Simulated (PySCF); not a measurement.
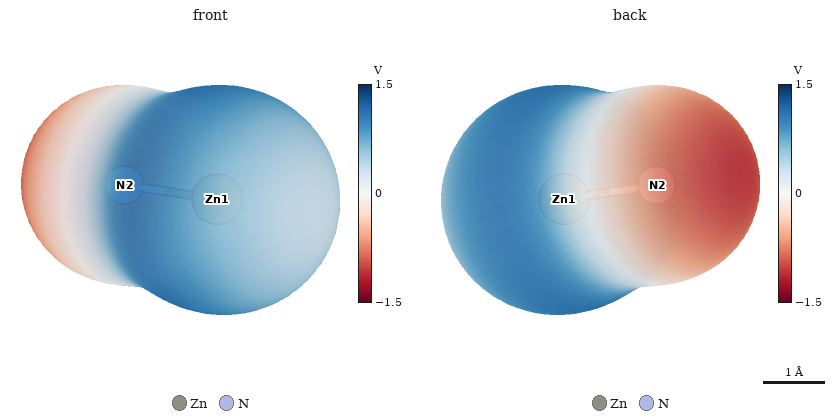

ZnN (quartet). The molecular electrostatic potential painted on the density surface at 0.002 e/bohr³, seen from the front and from behind; red is negative and blue positive.

All numbers below come from PBE0/x2c-TZVPPall, spin-free X2C-1e, Gaussian nucleus, at a bond length of 2.042 Å in PySCF.

```yaml
atoms:
  - { symbol: Zn, position_ang: [0.0000, 0.0000, -0.3669] }
  - { symbol: N, position_ang: [0.0000, 0.0000, 1.6751] }
```

### Which sites attract a positive test charge, and which a negative one?

A positive charge is drawn to the negative regions and a negative charge to the positive ones. The most negative region (about −1.1 V) lies over N2, the most positive (about +1.1 V) over Zn1. N2 is a likely acceptor of a hydrogen bond.
